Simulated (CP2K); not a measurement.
# Inner-shell spectrum of silylbenzene, part 2 of 2

Wanted: line positions and strengths at the C K edge of silylbenzene.

CP2K 2026.2; core excitations of silylbenzene by linear-response TDDFT with core-valence separation.

So far. Step 2 (Relaxing the start structure): The optimisation converged. Bond lengths (Å): Si1–C2 1.869, C2–C3 1.407, C2–C7 1.409, C3–C4 1.399, C4–C5 1.398, C5–C6 1.400, C6–C7 1.397, Si–H 1.492, C–H 1.091 to 1.092.

## 4. GW2X correction, C K edge

Level of this step: core excitations by linear-response TDDFT with core-valence separation, all-electron GAPW, PBEh(45%), GW2X correction of the core level (CP2K).

Changed: GW2X switched on. The orbitals of the earlier run with this functional and basis are copied in, so most of the SCF is skipped.

run.inp reads:

```
&GLOBAL
  PROJECT mol
  RUN_TYPE ENERGY
  PRINT_LEVEL LOW
  PREFERRED_DIAG_LIBRARY SCALAPACK
&END GLOBAL
&FORCE_EVAL
  &DFT
    BASIS_SET_FILE_NAME EMSL_BASIS_SETS
    POTENTIAL_FILE_NAME POTENTIAL
    AUTO_BASIS RI_XAS MEDIUM
    CHARGE 0
    &MGRID
      CUTOFF 300
      REL_CUTOFF 50
      NGRIDS 5
    &END MGRID
    &QS
      METHOD GAPW
    &END QS
    &POISSON
      PERIODIC NONE
      PSOLVER WAVELET
    &END POISSON
    &SCF
      SCF_GUESS RESTART
      EPS_SCF 1.0E-07
      MAX_SCF 60
    &END SCF
    &XC
      &XC_FUNCTIONAL
        &HYB_GGA_XC_PBEH
          _BETA 0.45
        &END HYB_GGA_XC_PBEH
      &END XC_FUNCTIONAL
      &HF
        FRACTION 0.45
        &MEMORY
          MAX_MEMORY 4800
        &END MEMORY
      &END HF
    &END XC
    &XAS_TDP
      &DONOR_STATES
        DEFINE_EXCITED BY_INDEX
        ATOM_LIST 2 3 4 5
        STATE_TYPES 1s 1s 1s 1s
        N_SEARCH 11
        LOCALIZE
      &END DONOR_STATES
      TAMM_DANCOFF T
      N_EXCITED 30
      GRID C 150 200
      &KERNEL
        RI_REGION 3
        &XC_FUNCTIONAL
          &HYB_GGA_XC_PBEH
            _BETA 0.45
          &END HYB_GGA_XC_PBEH
        &END XC_FUNCTIONAL
        &EXACT_EXCHANGE
          FRACTION 0.45
        &END EXACT_EXCHANGE
      &END KERNEL
      &GW2X
      &END GW2X
    &END XAS_TDP
    &LOCALIZE
    &END LOCALIZE
  &END DFT
  &SUBSYS
    &CELL
      ABC 15 15 15
      PERIODIC NONE
    &END CELL
    &TOPOLOGY
      &CENTER_COORDINATES
      &END CENTER_COORDINATES
    &END TOPOLOGY
    &COORD
      Si    2.465131   -0.021086    0.223982
      C     0.603604   -0.010844    0.055072
      C    -0.119072   -1.204658   -0.127039
      C    -1.511778   -1.191773   -0.254223
      C    -2.206731    0.019766   -0.200605
      C    -1.505872    1.217857   -0.020634
      C    -0.115147    1.200118    0.105684
      H     3.100745    0.772781   -0.869171
      H     2.970886   -1.422822    0.158010
      H     2.881474    0.582770    1.524247
      H     0.411954   -2.157440   -0.170559
      H    -2.054785   -2.127121   -0.394548
      H    -3.292782    0.032914   -0.298579
      H    -2.044193    2.165502    0.022109
      H     0.416565    2.144037    0.246254
    &END COORD
    &KIND Si
      BASIS_SET aug-pc-1
      POTENTIAL ALL
    &END KIND
    &KIND C
      BASIS_SET aug-pc-1
      POTENTIAL ALL
    &END KIND
    &KIND H
      BASIS_SET aug-pc-1
      POTENTIAL ALL
    &END KIND
  &END SUBSYS
&END FORCE_EVAL
```

Run with:

```bash
$ OMP_NUM_THREADS=2 cp2k.psmp -i run.inp -o run.out
```

Numbers of over 12 decimals in the logs are rounded to 6 here.

The log of the run:

```text
 [... SCF ...]
 Total energy:                                              -522.540978
 [...]
  # Start of calculations for donor state of type 1s for atom   3 of kind C
    The following localized MO(s) have been associated with the donor state(s)
    based on the overlap with the components of a minimal STO basis:
                                             Spin   MO index     overlap(sum)
                                                1          3          0.98450
    The next best overlap for spin 1 is 0.00000 for MO with index    1
    Mulliken population analysis retricted to the associated MO(s) yields:
                                                  Spin  MO index     charge
                                                     1         3      0.984
    - GW2X correction for donor MO with spin  1 and MO index    3:
                             iteration                convergence (eV)
                                     1                       11.333517
                                     2                        2.408668
                                     3                        0.040285
                                     4                        0.000010
      Final GW2X shift for this donor MO (eV):   5.269744
    Calculations done:
    First singlet XAS excitation energy (eV):                286.346948
    Ionization potentials for XPS (GW2X):                    291.343385
  # Start of calculations for donor state of type 1s for atom   4 of kind C
    The following localized MO(s) have been associated with the donor state(s)
    based on the overlap with the components of a minimal STO basis:
                                             Spin   MO index     overlap(sum)
                                                1          6          0.98729
    The next best overlap for spin 1 is 0.00000 for MO with index    1
    Mulliken population analysis retricted to the associated MO(s) yields:
                                                  Spin  MO index     charge
                                                     1         6      0.987
    - GW2X correction for donor MO with spin  1 and MO index    6:
                             iteration                convergence (eV)
[...]
Final GW2X shift for this donor MO (eV):   5.355564
    Calculations done:
    First singlet XAS excitation energy (eV):                286.487251
    Ionization potentials for XPS (GW2X):                    291.336418
  # Computing the RI 3-center Exchange integrals for batch    2(/   2) of 2 atoms of kind: C
  # Start of calculations for donor state of type 1s for atom   2 of kind C
    The following localized MO(s) have been associated with the donor state(s)
    based on the overlap with the components of a minimal STO basis:
                                             Spin   MO index     overlap(sum)
                                                1          7          0.98731
    The next best overlap for spin 1 is 0.00000 for MO with index    1
    Mulliken population analysis retricted to the associated MO(s) yields:
                                                  Spin  MO index     charge
                                                     1         7      0.987
    - GW2X correction for donor MO with spin  1 and MO index    7:
                             iteration                convergence (eV)
[...]
Final GW2X shift for this donor MO (eV):   4.801135
    Calculations done:
    First singlet XAS excitation energy (eV):                285.675891
    Ionization potentials for XPS (GW2X):                    290.614601
  # Start of calculations for donor state of type 1s for atom   5 of kind C
    The following localized MO(s) have been associated with the donor state(s)
    based on the overlap with the components of a minimal STO basis:
                                             Spin   MO index     overlap(sum)
                                                1          4          0.98736
    The next best overlap for spin 1 is 0.00000 for MO with index    1
    Mulliken population analysis retricted to the associated MO(s) yields:
                                                  Spin  MO index     charge
                                                     1         4      0.987
    - GW2X correction for donor MO with spin  1 and MO index    4:
                             iteration                convergence (eV)
[...]
3                        0.039060
                                     4                        0.000009
      Final GW2X shift for this donor MO (eV):   5.359893
    Calculations done:
    First singlet XAS excitation energy (eV):                286.380539
    Ionization potentials for XPS (GW2X):                    291.408669
  !===========================================================================!
  !     End of TDDFPT driven X-rays absorption spectroscopy calculations      !
  !===========================================================================!
 ENERGY| Total FORCE_EVAL ( QS ) energy [hartree]           -520.720103
```

Wall time 63 s (2 threads of Arm Neoverse V1, shared host); peak memory 3.6 GiB; 1.9 min of CPU time.

The closing ENERGY line (-520.720 Ha) differs from the SCF total energy (-522.541 Ha); it is printed after the GW2X step and isn't used here.

Against PBEh(45%) in aug-pc-1, the leading lines move by +4.80 eV (C2, to 285.68), +5.27 eV (C3, to 286.35), +5.36 eV (C4, to 286.49) and +5.36 eV (C5, to 286.38).

```tsv
atom	GW2X shift (eV)	core ionisation energy (eV)	leading line (eV)	term value (eV)
C2	4.80	290.61	285.68	4.93
C3	5.27	291.34	286.35	4.99
C4	5.36	291.34	286.49	4.85
C5	5.36	291.41	286.38	5.03
```

## 5. Another basis, C K edge

Changed: basis from aug-pc-1 to pc-1.

run.inp reads:

```
&GLOBAL
  PROJECT mol
  RUN_TYPE ENERGY
  PRINT_LEVEL LOW
  PREFERRED_DIAG_LIBRARY SCALAPACK
&END GLOBAL
&FORCE_EVAL
  &DFT
    BASIS_SET_FILE_NAME EMSL_BASIS_SETS
    POTENTIAL_FILE_NAME POTENTIAL
    AUTO_BASIS RI_XAS MEDIUM
    CHARGE 0
    &MGRID
      CUTOFF 300
      REL_CUTOFF 50
      NGRIDS 5
    &END MGRID
    &QS
      METHOD GAPW
    &END QS
    &POISSON
      PERIODIC NONE
      PSOLVER WAVELET
    &END POISSON
    &SCF
      SCF_GUESS ATOMIC
      EPS_SCF 1.0E-07
      MAX_SCF 60
    &END SCF
    &XC
      &XC_FUNCTIONAL
        &HYB_GGA_XC_PBEH
          _BETA 0.45
        &END HYB_GGA_XC_PBEH
      &END XC_FUNCTIONAL
      &HF
        FRACTION 0.45
        &MEMORY
          MAX_MEMORY 4800
        &END MEMORY
      &END HF
    &END XC
    &XAS_TDP
      &DONOR_STATES
        DEFINE_EXCITED BY_INDEX
        ATOM_LIST 2 3 4 5
        STATE_TYPES 1s 1s 1s 1s
        N_SEARCH 11
        LOCALIZE
      &END DONOR_STATES
      TAMM_DANCOFF T
      N_EXCITED 30
      GRID C 150 200
      &KERNEL
        RI_REGION 3
        &XC_FUNCTIONAL
          &HYB_GGA_XC_PBEH
            _BETA 0.45
          &END HYB_GGA_XC_PBEH
        &END XC_FUNCTIONAL
        &EXACT_EXCHANGE
          FRACTION 0.45
        &END EXACT_EXCHANGE
      &END KERNEL
    &END XAS_TDP
    &LOCALIZE
    &END LOCALIZE
  &END DFT
  &SUBSYS
    &CELL
      ABC 15 15 15
      PERIODIC NONE
    &END CELL
    &TOPOLOGY
      &CENTER_COORDINATES
      &END CENTER_COORDINATES
    &END TOPOLOGY
    &COORD
      Si    2.465131   -0.021086    0.223982
      C     0.603604   -0.010844    0.055072
      C    -0.119072   -1.204658   -0.127039
      C    -1.511778   -1.191773   -0.254223
      C    -2.206731    0.019766   -0.200605
      C    -1.505872    1.217857   -0.020634
      C    -0.115147    1.200118    0.105684
      H     3.100745    0.772781   -0.869171
      H     2.970886   -1.422822    0.158010
      H     2.881474    0.582770    1.524247
      H     0.411954   -2.157440   -0.170559
      H    -2.054785   -2.127121   -0.394548
      H    -3.292782    0.032914   -0.298579
      H    -2.044193    2.165502    0.022109
      H     0.416565    2.144037    0.246254
    &END COORD
    &KIND Si
      BASIS_SET pc-1
      POTENTIAL ALL
    &END KIND
    &KIND C
      BASIS_SET pc-1
      POTENTIAL ALL
    &END KIND
    &KIND H
      BASIS_SET pc-1
      POTENTIAL ALL
    &END KIND
  &END SUBSYS
&END FORCE_EVAL
```

The log of the run:

```text
 [... SCF ...]
 Total energy:                                              -522.529684
 [...]
  # Start of calculations for donor state of type 1s for atom   3 of kind C
    The following localized MO(s) have been associated with the donor state(s)
    based on the overlap with the components of a minimal STO basis:
                                             Spin   MO index     overlap(sum)
                                                1          3          0.99667
[...]
Mulliken population analysis retricted to the associated MO(s) yields:
                                                  Spin  MO index     charge
                                                     1         4      0.997
    Calculations done:
    First singlet XAS excitation energy (eV):                280.939438
  !===========================================================================!
  !     End of TDDFPT driven X-rays absorption spectroscopy calculations      !
  !===========================================================================!
 ENERGY| Total FORCE_EVAL ( QS ) energy [hartree]           -522.529684
```

The job ended after 69 s (2 threads; peak memory 1.9 GiB; 1.9 min of CPU time).

Against PBEh(45%) in aug-pc-1, the leading lines move by -0.08 eV (C2, to 280.80), -0.06 eV (C3, to 281.02), -0.08 eV (C4, to 281.05) and -0.08 eV (C5, to 280.94). The next line of C2 over the strength cut lies 3.34 eV higher, against 3.12.

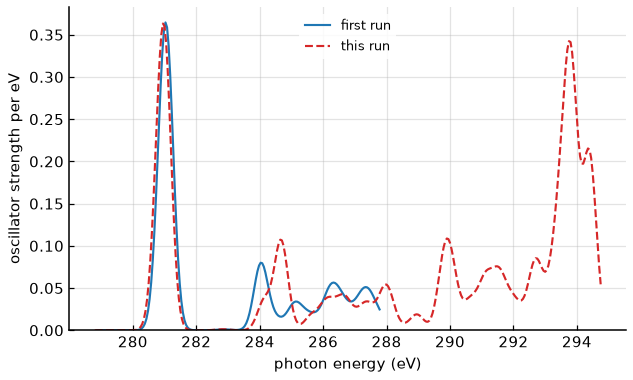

This run beside the first.

## 6. The C K edge level by level

```tsv
level	exact exchange (%)	C2 (eV)	C3 (eV)	C4 (eV)	C5 (eV)
PBEh(45%)	45	280.88	281.08	281.13	281.02
PBEh(45%) + GW2X	45	285.68	286.35	286.49	286.38
```

Leading lines.

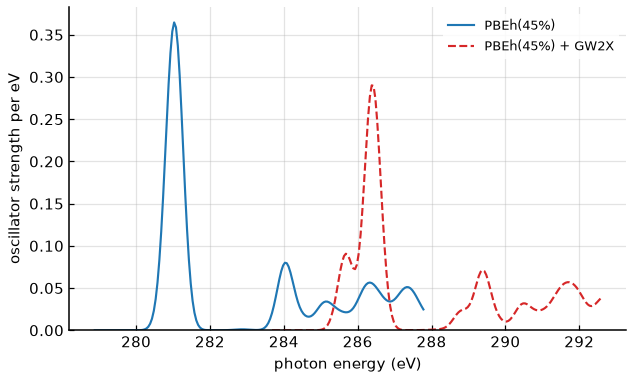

The spectrum at each level.

## 7. Results

```
C 1s ionisation energy, PBEh(45%) + GW2X  : C2 290.61, C3 291.34, C4 291.34 and C5 291.41 eV
C K edge, leading lines, PBEh(45%) + GW2X : C2 285.68 eV, C3 286.35 eV, C4 286.49 eV and C5 286.38 eV
```

In words: At PBEh(45%) + GW2X the leading lines run from C2 (bonded to 2 C and Si) to C4 (bonded to 2 C and H) over 0.81 eV. Not shown: BHandHLYP at the C K edge, which gave a spurious low root or one that runs against the share of exact exchange. Lines are vertical, at one geometry, with no vibrational structure. GW2X ionisation energies and lines can be off by 1 to 2 eV either way, and a good line position may hide errors that cancel. Atoms with the same bonds but other surroundings in this conformer are left out. These values hold no scalar relativity, about 0.1 eV for C 1s. Rydberg lines, and the discretised continuum above threshold, depend on the basis and the box.

[Banner, clock and machine lines of the logs are left out without a mark of their own.]

[Logs are printed without paths, hosts, clocks, repeated set-up lines and the standing remarks that a program may print on its own settings, such as how far it seeks lower states.]

[Hosts, paths, dates, database ids (printed as entryN), source tags and the programs' standing remarks are cut or masked in the printed files.]
